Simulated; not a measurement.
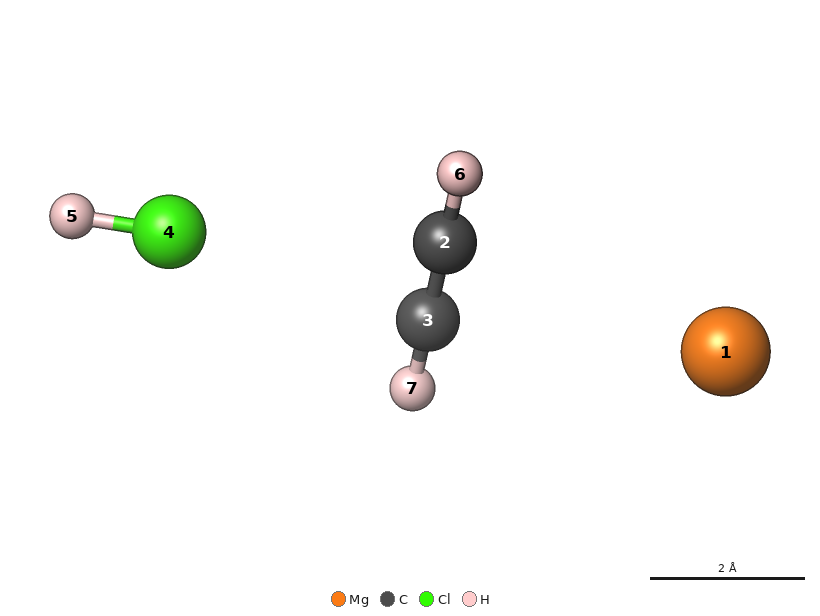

Numbered structure. The geometry was computed by an optimisation with PBE0-D4/def2-TZVP. No frequency run is at hand to confirm it as a minimum.

Give these bond angles: C3–C2–H6, C2–C3–H7.

```tsv
angle	degrees
C3–C2–H6	179.8
C2–C3–H7	179.7
```

The PBE0-D4/def2-TZVP run behind this (7 atoms in its input) took 62 s on 2 threads of Arm Neoverse V1. The host was shared, and the program was a development build.
